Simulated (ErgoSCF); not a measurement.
**PH (SMILES [PH]), run twice**

Aim: the energy of PH at UPBE/aug-pcseg-1.

The results are computed with ErgoSCF 3.8.

2 further runs of the same task are left out: 2 that didn't finish.

### Step 1. The molecule

The species is PH (2 atoms), meant as a triplet with charge 0. As SMILES, `[PH]`. The coordinates come from a GFN2-xTB relaxation.

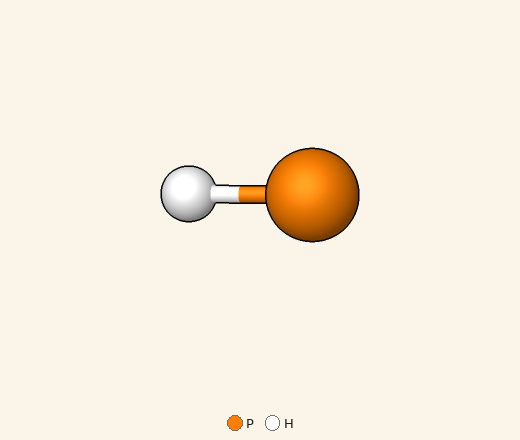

Viewed from a chosen angle; phosphorus orange, hydrogen white.

### Step 2. First attempt

File mol.xyz:

```xyz
2

P      0.000000     0.000000     0.000000
H      0.000000     0.000000     1.399070
```

File ergo.in:

```
set_nthreads(1)
molecule "mol.xyz"
spin_polarization = 2
XC.angint = 3
basis = "aug-pcseg-1"
tmpdir = "."
scf.output_mulliken_pop = 1
XC.type = "GC2"
XC.radint = 0.001
scf.max_number_of_iterations = 51
XC.angmin = 3
run "PBE"
```

The basis set aug-pcseg-1 is read from a file made from the Basis Set Exchange's data (not shown).

Launch:

```bash
$ ergo < ergo.in
```

What it wrote:

```text
[...]
INDF Weighted mixed functional:
[...]
INSC Energy   1 =       -133.43601126474
[...]
INDE PURIFICATION CONVERGED after 26 iterations
[...]
INDE PURIFICATION CONVERGED after 45 iterations
[...]
INDE PURIFICATION CONVERGED after 34 iterations
[...]
INDE E(LUMO) - E(HOMO) <=          0.14924753025 =          4.06123221119 eV
[...]
INSC Energy  11 =       -341.66723605740  ( diff     -0.000000000030468 )
[...]
RESC CONVERGED after  11 iterations.
RESC FINAL ENERGY:       -341.66723605740
RESC FINAL <S2> =          2.00555303801
[...]
INSC SCF: dipole_moment_x [atomic units] =      -0.00000000
INSC SCF: dipole_moment_y [atomic units] =       0.00000000
INSC SCF: dipole_moment_z [atomic units] =       0.03797142
[...]
```

Wall time 1.6 s (1 thread of Intel Xeon Platinum 8488C (Sapphire Rapids), shared host); peak memory 0.27 GiB.

### Step 3. What went wrong

The run finished; that doesn't make the result usable.

What is wrong: the grid is far too coarse. The sound input differs in these keys, not all of which need be the cause: radint 5e-09 in place of 0.001; angular grid order 29 in place of 3.

### Step 4. The mended input

File input.xyz:

```xyz
2

P      0.000000     0.000000     0.000000
H      0.000000     0.000000     1.399070
```

File input.ego:

```
# HP, PBE
set_nthreads(1)
molecule "input.xyz"
basis = "aug-pcseg-1"
charge = 0
XC.type = "GC2"
tmpdir = "."
scf.output_mulliken_pop = 1
spin_polarization = 2
scf.max_number_of_iterations = 100
run "PBE"
```

The basis set aug-pcseg-1 is read from a file made from the Basis Set Exchange's data (not shown).

Launch:

```bash
$ ergo < input.ego
```

What it wrote:

```text
[...]
INDF Weighted mixed functional:
[...]
INSC Energy   1 =       -133.35110674920
[...]
INDE PURIFICATION CONVERGED after 26 iterations
[...]
INDE PURIFICATION CONVERGED after 44 iterations
[...]
ERDE Error in purification: Puri->info.converged() returned false.
ERDE get_dens_from_fock  (GetDensFromFock class) : error while getting density matrix; trying with diagonalization instead.
[...]
INDE PURIFICATION CONVERGED after 34 iterations
[...]
INDE E(LUMO) - E(HOMO) <=          0.16258716232 =          4.42422209360 eV
[...]
INSC Energy  12 =       -341.70138709261  ( diff     -0.000000000001307 )
[...]
RESC CONVERGED after  12 iterations.
RESC FINAL ENERGY:       -341.70138709261
RESC FINAL <S2> =          2.00563360387
[...]
INSC SCF: dipole_moment_x [atomic units] =      -0.00000000
INSC SCF: dipole_moment_y [atomic units] =       0.00000000
INSC SCF: dipole_moment_z [atomic units] =       0.20508114
[...]
```

Run time: 3 s. Hardware: 1 thread of Intel Xeon Platinum 8488C (Sapphire Rapids), shared host; peak memory 0.27 GiB.

### Step 5. What came out

At UPBE/aug-pcseg-1:

```
     quantity          value
 total energy  -341.70139 Eh
dipole moment         0.52 D
         ⟨S²⟩          2.006
```

**Reading.** The first attempt's energy was +0.929 eV off this one.
